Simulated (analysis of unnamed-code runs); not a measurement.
# Configuration-coordinate diagram: In_Na in NaF

In on a Na site (In_Na) in NaF (Fm3̄m), in a supercell of 64 atoms, PBE. The upper curve is the defect before it captures an electron that waits at the conduction-band edge, the lower one after the capture. Points are runs on the straight line between the two relaxed structures, lines harmonic fits.

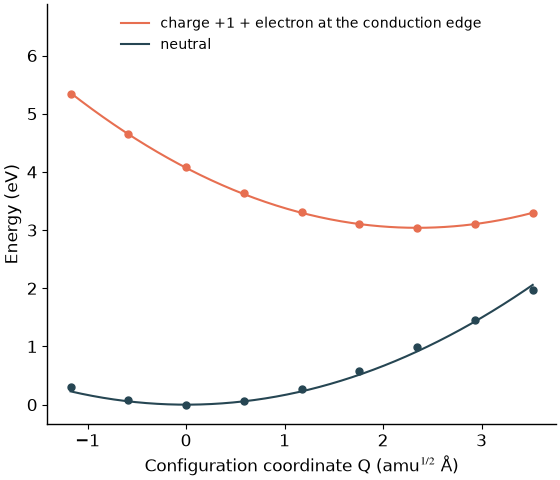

The two minima lie 2.35 amu¹ᐟ² Å apart, and the upper one is 3.04 eV higher. That 3.04 eV is the energy set free when the electron is captured; PBE makes gaps too small as a rule, so the true one is probably larger. The curves stay far apart near the minima, so no thermal barrier can be read off; the rate hangs on how far the vibrational states of the two overlap. The curvatures amount to vibrations of 37 meV below and 40 meV above; with the relaxation energies of 0.99 and 1.04 eV this gives Huang–Rhys factors of 26.6 and 26.3. One effective coordinate stands for all vibrations here.

Unless a measurement is named, the values are calculated.

Wall times in the study that this comes from, which may hold more runs than are used here, all on 4 threads of Arm Neoverse V2, shared host:

| run | level | formula | atoms | charge | k-mesh | cutoff | runs | wall time |
| --- | --- | --- | --- | --- | --- | --- | --- | --- |
| relaxation of atoms | PBE | Na31InF32 | 64 | 0 | 1×1×1 | 420 eV | 1 | 19 s |
| relaxation of atoms | PBE, spin-polarised | Na31InF32 | 64 | +1 | 1×1×1 | 420 eV | 1 | 38 s |
| write-host-input (post-processing) | PBE | NaF | 2 | 0 | – | – | 2 | 0.26 to 0.5 s each |
| SCF | PBE | NaF | 8 | 0 | 2×2×2 | 420 eV | 1 | 0.36 s |
| SCF, from a saved state | PBE | Na31InF32 | 64 | 0 | 1×1×1 | 420 eV | 11 | 3.5 to 8.2 s each |
| SCF and fields at the nuclei, from a saved state | PBE, spin-polarised | Na31InF32 | 64 | +1 | 1×1×1 | 420 eV | 1 | 17 s |
| SCF and bands | PBE | NaF | 8 | 0 | 2×2×2 | 420 eV | 1 | 1.5 s |
| place-levels (post-processing) | PBE | Na31InF32 | 64 | 0 | – | – | 1 | 0.19 s |
| SCF, from a saved state | PBE, spin-polarised | Na31InF32 | 64 | 0 | 1×1×1 | 420 eV | 20 | 1.9 to 44 s each |
| relaxation of atoms, from a saved state | PBE, spin-polarised | Na31InF32 | 64 | 0 | 1×1×1 | 420 eV | 1 | 45 s |
| DFPT phonons | PBE | NaF | 2 | 0 | 8×8×8 | 420 eV | 1 | 2 s |
| phonons of some atoms, from a saved state | PBE, spin-polarised | Na31InF32 | 64 | 0 | 1×1×1 | 420 eV | 1 | 5.7 min |
| sum-sidebands (post-processing) | PBE | Na31InF32 | 64 | 0 | – | – | 2 | 0.26 to 0.56 s each |
| SCF, from a saved state | PBE, spin-polarised | Na31InF32 | 64 | +1 | 1×1×1 | 420 eV | 9 | 11 to 18 s each |

Each time is that of one step. Some steps read the files of earlier runs, which need not all be listed here.
